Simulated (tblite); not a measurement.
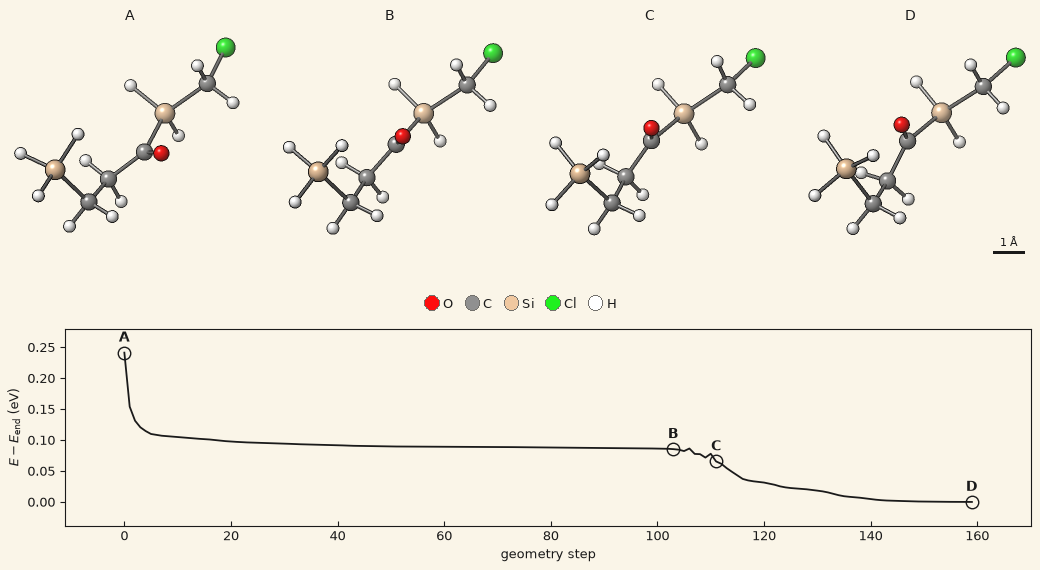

Frames of a relaxation of C4H11ClOSi2, marked on the history of the run. A ball-and-stick model, seen from a free direction.

The calculation used GFN2-xTB geometry optimisation, gas phase in tblite. 

Question: Describe the path.

Answer: The largest move after the best rigid fit is that of the O atom, 1.60 Å. By element the largest moves are O 1.60 Å, H 1.07 Å, C 0.68 Å, Cl 0.51 Å, Si 0.39 Å. Among the contacts that change: O–Si 3.587 → 2.546 Å, C–Si 1.842 → 1.907 Å, H–Si 1.500 → 1.462 Å, C–Si 1.896 → 1.928 Å. Bond angles that change, for instance: H–Si–H 107.6° → 115.7°, C–Si–H 109.7° → 104.0°, C–Si–C 110.5° → 105.2°. Among other motions, groups turn about C–Si by about 35°, C–Si by about 35°, C–C by about 35°. After 159 geometry steps the energy has fallen by 0.241 eV. From step 0 to 103: the O atom moves most (0.82 Å), energy −0.156 eV. From step 103 to 111: the O atom moves most (0.46 Å), energy −0.020 eV. From step 111 to 159: the O atom moves most (0.38 Å), energy −0.066 eV.

```tsv
step	E − E(0), eV
0	0.0000
1	-0.0873
2	-0.1100
3	-0.1206
4	-0.1268
5	-0.1315
6	-0.1328
7	-0.1343
8	-0.1350
9	-0.1356
10	-0.1362
18	-0.1422
26	-0.1459
34	-0.1483
41	-0.1499
49	-0.1515
57	-0.1520
65	-0.1522
73	-0.1527
81	-0.1535
88	-0.1540
96	-0.1546
104	-0.1568
112	-0.1797
120	-0.2099
128	-0.2209
135	-0.2320
143	-0.2390
151	-0.2408
159	-0.2413
```

Timing: the GFN2-xTB geometry optimisation behind this (19 atoms in its input) took 2.6 s of wall time on one thread of Arm Neoverse N1, with a peak memory of 0.18 GiB. The host was shared with other jobs, which can slow a run.
